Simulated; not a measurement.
## Site preference of a vacancy of C in B-doped (8,8) carbon nanotube bundle (96 atoms)

Aim: make a vacancy of C at several sites of B-doped (8,8) carbon nanotube bundle (96 atoms), relax each, and compare their energies.

Program: an electronic-structure code. Level of theory: Kohn-Sham DFT, PBE+D3(BJ), PAW (set soft_2), plane waves. Results are calculated unless marked as measured.

## Step 1: Set-up

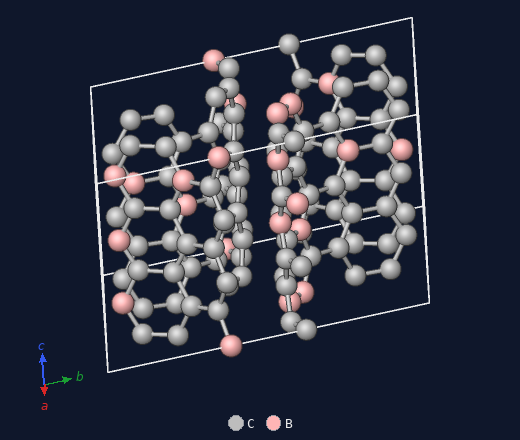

The starting structure, seen from the side, with the c axis up (carbon light grey, boron pink). Some periodic images of atoms are drawn too.

The cell holds 96 atoms: 79 C and 17 B. Cell: a = 14.150 Å, b = 14.150 Å, c = 7.380 Å, α = 90.0°, β = 90.0°, γ = 120.0°. It derives from C (graphene) and B. Graphene sheet (a = 2.46 Å) rolled into a (8,8) tube of diameter 10.85 Å, 3 periods, hexagonal bundle with 3.3 Å between walls, 17 C replaced by B at random; not relaxed, displaced by a Gaussian of 0.02 Å.

## Step 2: Single point at the start

A single point comes first, to see the forces before anything moves.

File input.yaml:

```yaml
crystal:
  lattice:
    - [14.15015, 0.0, 0.0]
    - [-7.07508, 12.25439, 0.0]
    - [0.0, 0.0, 7.38]
  atoms:
    - { symbol: C, position: [0.41055, 0.06326, 0.16876] }
    - { symbol: C, position: [0.4311, 0.11766, 0.00419] }
    - { symbol: C, position: [0.44143, 0.2212, 0.99729] }
    - { symbol: C, position: [0.44027, 0.27264, 0.16776] }
    - { symbol: C, position: [0.41021, 0.35312, 0.16194] }
    - { symbol: C, position: [0.38488, 0.3836, 0.00316] }
    - { symbol: C, position: [0.31177, 0.42609, 0.9985] }
    - { symbol: C, position: [0.26962, 0.43696, 0.17055] }
    - { symbol: C, position: [0.17072, 0.43727, 0.16929] }
    - { symbol: C, position: [0.11461, 0.42826, 0.32942] }
    - { symbol: B, position: [0.99885, 0.38317, 0.99895] }
    - { symbol: C, position: [0.94078, 0.35076, 0.17013] }
    - { symbol: C, position: [0.82982, 0.26925, 0.16483] }
    - { symbol: C, position: [0.78018, 0.2214, 0.33669] }
    - { symbol: C, position: [0.68606, 0.11282, 0.00083] }
    - { symbol: B, position: [0.64802, 0.05828, 0.16467] }
    - { symbol: C, position: [0.59144, 0.9414, 0.1719] }
    - { symbol: C, position: [0.57104, 0.88606, 0.00084] }
    - { symbol: C, position: [0.55239, 0.77668, 0.99735] }
    - { symbol: C, position: [0.56391, 0.73043, 0.16738] }
    - { symbol: C, position: [0.58826, 0.64381, 0.16731] }
    - { symbol: B, position: [0.61175, 0.61258, 0.99996] }
    - { symbol: C, position: [0.687, 0.57418, 0.33012] }
    - { symbol: C, position: [0.73273, 0.56023, 0.16464] }
    - { symbol: C, position: [0.83149, 0.56433, 0.16655] }
    - { symbol: C, position: [0.88628, 0.57159, 0.99808] }
    - { symbol: C, position: [0.00081, 0.6143, 0.33638] }
    - { symbol: C, position: [0.05723, 0.64692, 0.16643] }
    - { symbol: C, position: [0.16891, 0.72888, 0.16566] }
    - { symbol: C, position: [0.2205, 0.77753, 0.99724] }
    - { symbol: C, position: [0.31355, 0.88686, 0.33809] }
    - { symbol: C, position: [0.34912, 0.94059, 0.16344] }
    - { symbol: C, position: [0.40878, 0.05523, 0.49953] }
    - { symbol: C, position: [0.42605, 0.11406, 0.33371] }
    - { symbol: C, position: [0.44402, 0.22037, 0.33083] }
    - { symbol: B, position: [0.43781, 0.27004, 0.50024] }
    - { symbol: C, position: [0.41136, 0.35487, 0.49601] }
    - { symbol: C, position: [0.38512, 0.38371, 0.33337] }
    - { symbol: C, position: [0.3122, 0.42549, 0.33695] }
    - { symbol: C, position: [0.27069, 0.4394, 0.50219] }
    - { symbol: C, position: [0.16876, 0.43878, 0.50004] }
    - { symbol: C, position: [0.11453, 0.42917, 0.66768] }
    - { symbol: C, position: [0.00216, 0.38339, 0.33627] }
    - { symbol: C, position: [0.94242, 0.34944, 0.50245] }
    - { symbol: C, position: [0.82998, 0.26878, 0.4953] }
    - { symbol: C, position: [0.77719, 0.22237, 0.66831] }
    - { symbol: C, position: [0.68451, 0.11293, 0.33831] }
    - { symbol: B, position: [0.648, 0.0591, 0.49709] }
    - { symbol: C, position: [0.59189, 0.93828, 0.50246] }
    - { symbol: C, position: [0.57215, 0.88554, 0.33501] }
    - { symbol: C, position: [0.55778, 0.77946, 0.33142] }
    - { symbol: C, position: [0.56037, 0.7307, 0.49566] }
    - { symbol: C, position: [0.59249, 0.6504, 0.49377] }
    - { symbol: B, position: [0.61585, 0.61651, 0.33415] }
    - { symbol: C, position: [0.68522, 0.57214, 0.66768] }
    - { symbol: C, position: [0.7304, 0.56197, 0.49537] }
    - { symbol: B, position: [0.83083, 0.55819, 0.50054] }
    - { symbol: C, position: [0.88374, 0.56961, 0.33453] }
    - { symbol: B, position: [0.99939, 0.61557, 0.66799] }
    - { symbol: C, position: [0.05468, 0.64766, 0.50122] }
    - { symbol: C, position: [0.17072, 0.73131, 0.49655] }
    - { symbol: C, position: [0.22396, 0.779, 0.33179] }
    - { symbol: C, position: [0.31183, 0.88466, 0.66339] }
    - { symbol: B, position: [0.3515, 0.94362, 0.50085] }
    - { symbol: C, position: [0.40733, 0.05548, 0.83496] }
    - { symbol: B, position: [0.42871, 0.11455, 0.66776] }
    - { symbol: C, position: [0.44278, 0.22363, 0.67128] }
    - { symbol: C, position: [0.43828, 0.26983, 0.83509] }
    - { symbol: C, position: [0.40898, 0.354, 0.83829] }
    - { symbol: C, position: [0.38277, 0.38357, 0.66904] }
    - { symbol: C, position: [0.31403, 0.42722, 0.66309] }
    - { symbol: C, position: [0.26588, 0.43635, 0.83476] }
    - { symbol: B, position: [0.17001, 0.44109, 0.83614] }
    - { symbol: C, position: [0.11249, 0.42859, 0.99904] }
    - { symbol: C, position: [0.00311, 0.38678, 0.66749] }
    - { symbol: C, position: [0.94431, 0.3515, 0.82991] }
    - { symbol: B, position: [0.8291, 0.26977, 0.83059] }
    - { symbol: C, position: [0.77983, 0.22164, 0.0019] }
    [... 12 atom lines left out ...]
    - { symbol: C, position: [0.99865, 0.61726, 0.99812] }
    - { symbol: C, position: [0.0609, 0.6502, 0.83564] }
    - { symbol: B, position: [0.17105, 0.73408, 0.83648] }
    - { symbol: C, position: [0.2227, 0.77972, 0.6636] }
    - { symbol: C, position: [0.31176, 0.88258, 0.0028] }
    - { symbol: C, position: [0.35006, 0.94127, 0.83652] }
kpoints:
  mp_grid: { grid: [1, 1, 2] }
hamiltonian:
  xc: pbe
  dispersion: d3bj
scf:
  occupations: { method: gaussian, width: 0.05 }
output:
  forces: true
```

On the command line:

```bash
> dft run input.yaml --threads 4 --pin off --max-ram 15872MiB --backend cpu --events-out ev --progress --plain --runs-dir out
```

Numbers of over 12 decimals in the logs are rounded to 6 here.

The program printed:

```text
Engine: dft, x86_64-unknown-linux-gnu
Pseudopotentials: kind: paw
Pseudopotential: C, paw, valence charge 4, recommended cutoff 420 eV (normal), C.paw
Pseudopotential: B, paw, valence charge 3, recommended cutoff 420 eV (normal), B.paw
[... 5 lines on functional and potentials left out ...]
Crystal: 96 atoms, lattice volume = 1279.703 Å³
Basis set: ecut = 420 eV, 24979 PW (Γ), exchange–correlation on 192×192×100 points (8 copies of the dense FFT grid, shifted against one another)
Bands: 280, of which v1, the nominal top of the filled ones, is band 184 counted from 1 (183 counted from 0)
Symmetry: 1 space group operations
Space group: P1 (ITA 1), of the structure as read, at distance tolerance 1.1e-4 Å
k-points: 2
[... 5 lines on functional and potentials left out ...]
Initial density: superposition of atomic densities (neutral atoms: chi_scale 0, normalization atom), corrected by the library's trained network
Initial wavefunctions: pseudopotential atomic-orbital guess
Functional: x = pbe(κ = 0.804, μ = 0.219515), c = pbe(β = 0.066725)
SCF iter   1: F=—  HF=-22445.424247 eV  |F-HF|=—  |Δ(HF+E_count)|=         —  Δρ=9.98e-3  dr2=3.97e0  ethr=1.77e-3  ⟨swp⟩=7.5  Hψ=2861  notcnv=0  defer=145
preconditioner: auto → LDOS  [metal: Δε(μ)=0.024 eV  Ē_g=14.059 eV  σ=0.050 eV  W_gap=0.27  n_scr=232 (ndim 8)  ℏωp=19.9 eV  f_vac=0.326  D(μ)=31.11/eV (n_scr^D=208)  β→1.0]
SCF iter   2: F=—  HF=-22445.103518 eV  |F-HF|=—  |Δ(HF+E_count)|=   3.21e-1  Δρ=4.73e-3  dr2=6.81e-1  ethr=1.08e-3  ⟨swp⟩=3.0  Hψ=888  notcnv=0  defer=178
SCF iter   3: F=—  HF=-22445.027920 eV  |F-HF|=—  |Δ(HF+E_count)|=   7.56e-2  Δρ=1.96e-3  dr2=1.33e-1  ethr=1.86e-4  ⟨swp⟩=2.0  Hψ=678  notcnv=0  defer=178
SCF iter   4: F=—  HF=-22445.014689 eV  |F-HF|=—  |Δ(HF+E_count)|=   1.32e-2  Δρ=1.05e-3  dr2=4.59e-2  ethr=3.63e-5  ⟨swp⟩=2.0  Hψ=680  notcnv=0  defer=178
SCF iter   5: F=—  HF=-22445.010714 eV  |F-HF|=—  |Δ(HF+E_count)|=   3.98e-3  Δρ=5.26e-4  dr2=1.00e-2  ethr=1.25e-5  ⟨swp⟩=2.5  Hψ=700  notcnv=0  defer=178
SCF iter   6: F=—  HF=-22445.009698 eV  |F-HF|=—  |Δ(HF+E_count)|=   1.02e-3  Δρ=2.35e-4  dr2=1.63e-3  ethr=2.74e-6  ⟨swp⟩=2.0  Hψ=634  notcnv=0  defer=178
SCF iter   7: F=—  HF=-22445.009527 eV  |F-HF|=—  |Δ(HF+E_count)|=   1.72e-4  Δρ=1.30e-4  dr2=4.71e-4  ethr=4.43e-7  ⟨swp⟩=2.0  Hψ=624  notcnv=0  defer=178
SCF iter   8: F=—  HF=-22445.009477 eV  |F-HF|=—  |Δ(HF+E_count)|=   4.96e-5  Δρ=6.81e-5  dr2=1.30e-4  ethr=1.28e-7  ⟨swp⟩=2.0  Hψ=635  notcnv=0  defer=178
SCF iter   9: F=—  HF=-22445.009466 eV  |F-HF|=—  |Δ(HF+E_count)|=   1.14e-5  Δρ=3.39e-5  dr2=3.11e-5  ethr=3.54e-8  ⟨swp⟩=2.0  Hψ=647  notcnv=0  defer=178
SCF iter  10: F=—  HF=-22445.009408 eV  |F-HF|=—  |Δ(HF+E_count)|=   5.81e-5  Δρ=1.83e-5  dr2=8.91e-6  ethr=8.48e-9  ⟨swp⟩=2.5  Hψ=894  notcnv=0  defer=178
SCF iter  11: F=—  HF=-22445.009407 eV  |F-HF|=—  |Δ(HF+E_count)|=   5.75e-7  Δρ=9.92e-6  dr2=2.75e-6  ethr=2.43e-9  ⟨swp⟩=2.0  Hψ=679  notcnv=0  defer=178
SCF iter  12: F=—  HF=-22445.009407 eV  |F-HF|=—  |Δ(HF+E_count)|=   9.40e-8  Δρ=5.63e-6  dr2=7.88e-7  ethr=7.48e-10  ⟨swp⟩=2.0  Hψ=563  notcnv=0  defer=178
SCF iter  13: F=—  HF=-22445.009407 eV  |F-HF|=—  |Δ(HF+E_count)|=   5.04e-8  Δρ=3.36e-6  dr2=2.71e-7  ethr=2.15e-10  ⟨swp⟩=2.0  Hψ=640  notcnv=0  defer=178
SCF iter  14: F=-22445.009407 eV  HF=-22445.009407 eV  |F-HF|=7.02e-8  |Δ(HF+E_count)|=   2.57e-8  Δρ=1.95e-6  dr2=9.16e-8  ethr=2.72e-11  ⟨swp⟩=4.0  Hψ=1579  notcnv=0
SCF 1 converged in 14 iterations: F = -22445.009407 eV  dr2 = 9.16e-8
  greatest PAW one-centre occupation: 0.721 electrons in one spin orbital (limit 2), on the C atom at site 89 (counted from 0), in its partial waves of l = 0
SCF converged after 14 iterations
Free energy (F): -22445.009407 eV
Harris-Foulkes:  -22445.009407 eV  (|F-HF|=7.02e-8)
Internal energy: -22444.958924 eV  (E = F + TS)
E sigma→0 (E₀):  -22444.984166 eV
Entropy (-TS):   -0.050483 eV (-0.526 meV/atom)
Fermi energy:    1.713267 eV
--- Per-component energies (eV) ---
  E_band       = -1982.670528
  E_kinetic    = 8176.907281
  E_local      = -36992.726580  (includes V_loc(G=0)·N_el)
  E_nonlocal   = 2436.281974
  E_hartree    = 15193.191090
  E_xc         = -4379.821085
  E_vxc        = -5393.097811  (∫ρ·V_xc dr)
  E_paw        = -9198.351888  (= ΣΔE_a)
  E_vpaw       = -596.415577  (= ΣTr[D̂ρ^β])
  E_aug_tail   = 0.000560  (compensation charges beyond the density's cutoff)
  E_ewald      = 2330.896417
  E_disp       = -11.336694  (pairwise vdW)
  E_smearing   = -0.050483  (= −TS)
  E_closure    = -0.000000  (closes the sum)
  Σ components = -22445.009407   (vs F -22445.009407, Δ=0.00e0)
--- Forces (eV/Å), atoms counted from 1 ---
  atom   1  C      0.66727929    -3.58823268    -1.26601050
  atom   2  C     -0.21430069    -1.41217578    -1.48234617
  atom   3  C      0.06833734     1.27426345     2.10819647
  atom   4  C      1.53351175    -2.00994910    -1.24175510
  atom   5  C      0.82491835    -0.46859893     3.11873843
  atom   6  C     -1.92927611     1.24645502    -1.72666413
  atom   7  C      0.05604093     0.10377133     0.70981979
  atom   8  C     -0.06919552     0.03092349    -0.72704626
  atom   9  C     -1.56622803     0.19746825    -2.47368220
  atom  10  C      1.16358708     0.10599145     2.35478999
  atom  11  B     -0.44451895     0.85981100     0.95604865
  atom  12  C     -1.10472344    -0.57299433     2.29785608
  atom  13  C      0.79049330     0.74589107     2.68600574
  atom  14  C     -1.61987108    -2.39828432    -2.29885202
[...]
atom  95  C      0.08307171     0.76127938    -0.45138604
  atom  96  C      0.07347848    -0.25120091    -0.20176706
  max |Σ_I F_I| component: 1.48e-4 eV/Å
```

Wall time 10 s (4 threads of Intel Xeon 6975P-C (Granite Rapids), shared host); peak memory 3.7 GiB; 38 s of CPU time.

Reading the cycles: dr2 is the Hartree energy of the density residual (eV), the measure of convergence; HF is the Harris–Foulkes estimate of the energy, which meets the free energy F at convergence.

The r.m.s. force at the start is 2.0 eV/Å.

## Step 3: Relaxation

The atoms are relaxed in the fixed cell, aiming at the force tolerance of the input.

File input.yaml:

```yaml
crystal:
  lattice:
    - [14.15015, 0.0, 0.0]
    - [-7.07508, 12.25439, 0.0]
    - [0.0, 0.0, 7.38]
  atoms:
    [... the 96 atom lines of step 2 ...]
kpoints:
  mp_grid: { grid: [1, 1, 2] }
hamiltonian:
  xc: pbe
  dispersion: d3bj
scf:
  occupations: { method: gaussian, width: 0.05 }
output:
  forces: true
relax:
  f_tol: 0.05
  max_steps: 120
```

The program printed:

```text
[...]
Crystal: 96 atoms, lattice volume = 1279.703 Å³
Basis set: ecut = 420 eV, 24979 PW (Γ), exchange–correlation on 192×192×100 points (8 copies of the dense FFT grid, shifted against one another)
Bands: 280, of which v1, the nominal top of the filled ones, is band 184 counted from 1 (183 counted from 0)
Symmetry: 1 space group operations
[...]
k-points: 2
[...]
SCF iter   1: F=—  HF=-22445.424250 eV  |F-HF|=—  |Δ(HF+E_count)|=         —  Δρ=9.98e-3  dr2=3.97e0  ethr=1.77e-3  ⟨swp⟩=7.5  Hψ=2861  notcnv=0  defer=145
[...]
SCF iter   9: F=-22445.009384 eV  HF=-22445.009410 eV  |F-HF|=2.61e-5  |Δ(HF+E_count)|=   9.62e-6  Δρ=3.58e-5  dr2=3.40e-5  ethr=1.70e-8  ⟨swp⟩=3.0  Hψ=1609  notcnv=0
SCF 1 converged in 9 iterations: F = -22445.009384 eV  dr2 = 3.40e-5
[...]
relax step   1: F+E_penalty+E_count = -22445.00938399 eV  Δ(F+E_penalty+E_count) = +0.000e0 eV  max|allowed force component| = 7.928e0 eV/Å  Δτ_max = 0.0000 Å  (9 SCF iters, dr2 threshold 6.25e-5 eV, accepted)
[...]
relax step   2: F+E_penalty+E_count = -22455.80927431 eV  Δ(F+E_penalty+E_count) = -1.080e1 eV  max|allowed force component| = 5.118e0 eV/Å  Δτ_max = 0.1948 Å  (10 SCF iters, dr2 threshold 1.00e-4 eV, accepted)
[...]
relax step   3: F+E_penalty+E_count = -22459.35675331 eV  Δ(F+E_penalty+E_count) = -3.547e0 eV  max|allowed force component| = 7.943e-1 eV/Å  Δτ_max = 0.1944 Å  (9 SCF iters, dr2 threshold 1.00e-4 eV, accepted)
relax step   4: F+E_penalty+E_count = -22460.27113646 eV  Δ(F+E_penalty+E_count) = -9.144e-1 eV  max|allowed force component| = 6.080e-1 eV/Å  Δτ_max = 0.1936 Å  (9 SCF iters, dr2 threshold 3.94e-5 eV, accepted)
relax step   5: F+E_penalty+E_count = -22460.63657321 eV  Δ(F+E_penalty+E_count) = -3.654e-1 eV  max|allowed force component| = 7.575e-1 eV/Å  Δτ_max = 0.2000 Å  (9 SCF iters, dr2 threshold 2.31e-5 eV, accepted)
relax step   6: F+E_penalty+E_count = -22460.76863784 eV  Δ(F+E_penalty+E_count) = -1.321e-1 eV  max|allowed force component| = 3.854e-1 eV/Å  Δτ_max = 0.1143 Å  (7 SCF iters, dr2 threshold 1.00e-4 eV, accepted)
relax step   7: F+E_penalty+E_count = -22460.84698038 eV  Δ(F+E_penalty+E_count) = -7.834e-2 eV  max|allowed force component| = 1.821e-1 eV/Å  Δτ_max = 0.0479 Å  (7 SCF iters, dr2 threshold 3.85e-5 eV, accepted)
relax step   8: F+E_penalty+E_count = -22460.65455442 eV  Δ(F+E_penalty+E_count) = +1.924e-1 eV  max|allowed force component| = 2.127e0 eV/Å  Δτ_max = 0.1589 Å  (7 SCF iters, dr2 threshold 7.40e-6 eV, rejected (line search))
relax step   9: F+E_penalty+E_count = -22460.88298724 eV  Δ(F+E_penalty+E_count) = -3.601e-2 eV  max|allowed force component| = 7.882e-2 eV/Å  Δτ_max = 0.0547 Å  (10 SCF iters, accepted)
relax step  10: F+E_penalty+E_count = -22460.88759421 eV  Δ(F+E_penalty+E_count) = -4.607e-3 eV  max|allowed force component| = 8.079e-2 eV/Å  Δτ_max = 0.0246 Å  (8 SCF iters, accepted)
relax step  11: F+E_penalty+E_count = -22460.89098359 eV  Δ(F+E_penalty+E_count) = -3.389e-3 eV  max|allowed force component| = 7.684e-2 eV/Å  Δτ_max = 0.0164 Å  (7 SCF iters, accepted)
relax step  12: F+E_penalty+E_count = -22460.89531940 eV  Δ(F+E_penalty+E_count) = -4.336e-3 eV  max|allowed force component| = 3.402e-2 eV/Å  Δτ_max = 0.0348 Å  (7 SCF iters, dr2 threshold 5.34e-6 eV, accepted)
[...]
relax step  13: F+E_penalty+E_count = -22460.89531979 eV  Δ(F+E_penalty+E_count) = -3.935e-7 eV  max|allowed force component| = 3.405e-2 eV/Å  Δτ_max = 0.0000 Å  (3 SCF iters, accepted)
SCF converged after 3 iterations
Free energy (F): -22460.895320 eV
[...]
Internal energy: -22460.884927 eV  (E = F + TS)
E sigma→0 (E₀):  -22460.890123 eV
Entropy (-TS):   -0.010393 eV (-0.108 meV/atom)
Fermi energy:    2.049505 eV
[...]
--- Forces (eV/Å), atoms counted from 1 ---
  atom   1  C      0.00018967    -0.00657654     0.00533093
  atom   2  C     -0.01010861     0.03405017     0.00043979
  atom   3  C      0.01061130    -0.02466547     0.01287705
  atom   4  C     -0.01966964     0.01112930    -0.01135055
  atom   5  C      0.00885703    -0.00792821     0.00006001
  atom   6  C      0.00503685     0.00230130    -0.00601635
  atom   7  C      0.00786946    -0.00196763    -0.01078082
  atom   8  C      0.00190154    -0.00017494     0.01095421
  atom   9  C     -0.00960521     0.00319245    -0.00585087
  atom  10  C     -0.00662067     0.00315701     0.00134269
  atom  11  B      0.01278320     0.00642287    -0.00576862
  atom  12  C     -0.00305389    -0.00674647     0.00827281
  atom  13  C      0.02378169     0.01214884    -0.01461717
  atom  14  C     -0.01645210    -0.02669632    -0.00415885
[...]
atom  95  C     -0.01012382    -0.01248598     0.00385257
  atom  96  C     -0.00716490    -0.00713472    -0.01774541
  max |Σ_I F_I| component: 2.91e-4 eV/Å
--- Relaxed structure (13 steps of the walk, 12 accepted, 0 SCFs on fresh bases) ---
  F+E_penalty+E_count = -22460.89531979 eV   max|allowed force component| = 3.405e-2 eV/Å
  atoms:
    - { symbol: C, position: [0.424202, 0.058437, 0.163254] }
    - { symbol: C, position: [0.441858, 0.113785, -0.00204657] }
    - { symbol: C, position: [0.458562, 0.221934, 0.996477] }
    - { symbol: C, position: [0.454449, 0.269193, 0.162241] }
[...]
- { symbol: C, position: [0.362931, 0.938251, 0.834456] }
```

It took 86 s on 4 threads; peak memory 3.7 GiB.

The relaxation converged after 13 steps, 15.9 eV below its start, with a largest force component of 0.034 eV/Å.

(Continued in part 2 of 4.)

[Logs are printed without paths, hosts, clocks, repeated set-up lines and the standing remarks that a program may print on its own settings, such as how far it seeks lower states.]

[Hosts, paths, dates, database ids (printed as entryN), source tags and the programs' standing remarks are cut or masked in the printed files.]
